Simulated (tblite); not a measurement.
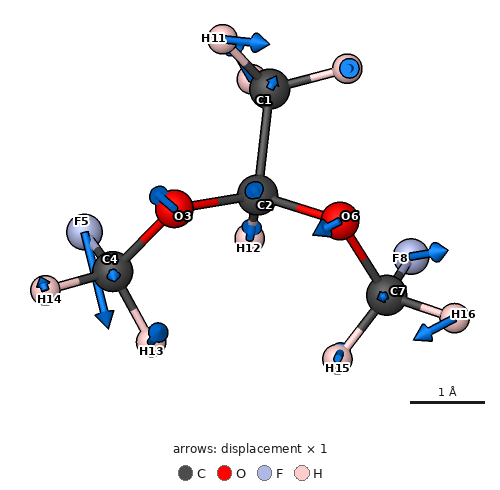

This is a relaxation of C$_{4}$H$_{8}$F$_{2}$O$_{2}$. The starting structure is drawn; blue arrows show the displacements, at their true length. The two geometries are superimposed by the best rigid fit.

The picture is a ball-and-stick view, seen from a free direction.

The calculation used GFN2-xTB geometry optimisation, gas phase (tblite). 

Which element moves most?

Fluorine: up to 1.38 Å, against 1.01 Å for hydrogen.

What did the optimiser do to the structure, and how much energy did it gain?

The atom that moves furthest after the best rigid fit is an F atom (1.38 Å). Largest moves by element: F 1.38 Å, H 1.01 Å, O 0.78 Å, C 0.39 Å. Near-neighbour distances that change, for instance: C–H 1.120 → 1.085 Å, C–O 1.390 → 1.424 Å, C–F 1.412 → 1.379 Å, C–O 1.386 → 1.364 Å. Among the angles between lasting bonds that change: C–O–C 106.5° → 116.4°, C–O–C 107.7° → 115.7°, F–C–H 113.4° → 105.5°. Among other motions, groups turn about C–O by about 65°, C–C by about 45°. Over 120 geometry steps the energy falls by 73.6 kJ/mol.

Run time: the GFN2-xTB geometry optimisation behind this (16 atoms in its input) needed 1.1 s of wall time on one thread of Arm Neoverse N1, with a peak memory of 0.18 GiB. The host was shared with other jobs.
